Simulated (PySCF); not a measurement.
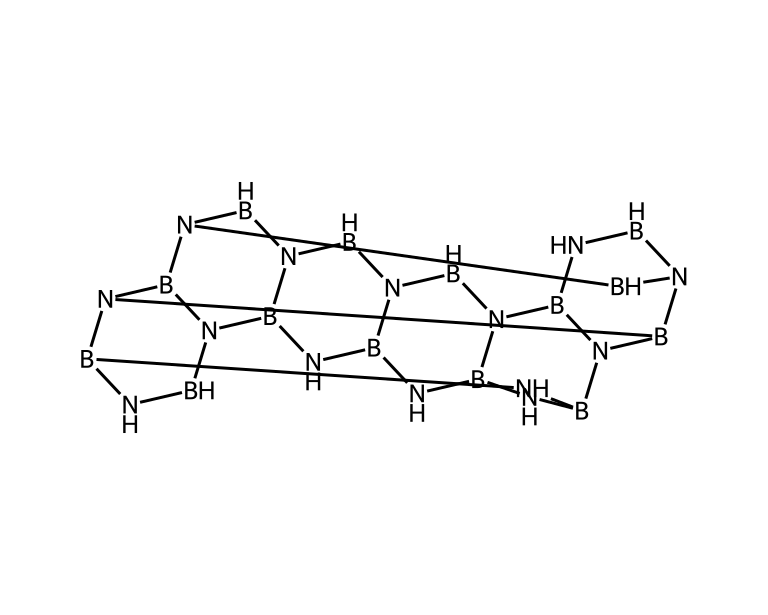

(Drawn from a calculation with PySCF.)

Skeletal drawing of a molecule.

Question: Transcribe the drawing into SMILES.

Answer: B1N2BN3B4NB2NB2N1BN1BN5BNB3N3B(N4)NB4NBN2B1N4B53

Question: What is the molecular formula?

Answer: B14H12N14.

Question: An optimisation with GFN2-xTB gave a structure of which point group?

Answer: C1.

The PySCF run behind this (40 atoms in its input) took 4.8 min (wall time) on 2 threads of Arm Neoverse N1, with a peak memory of 1.7 GiB. The host was shared with other jobs.
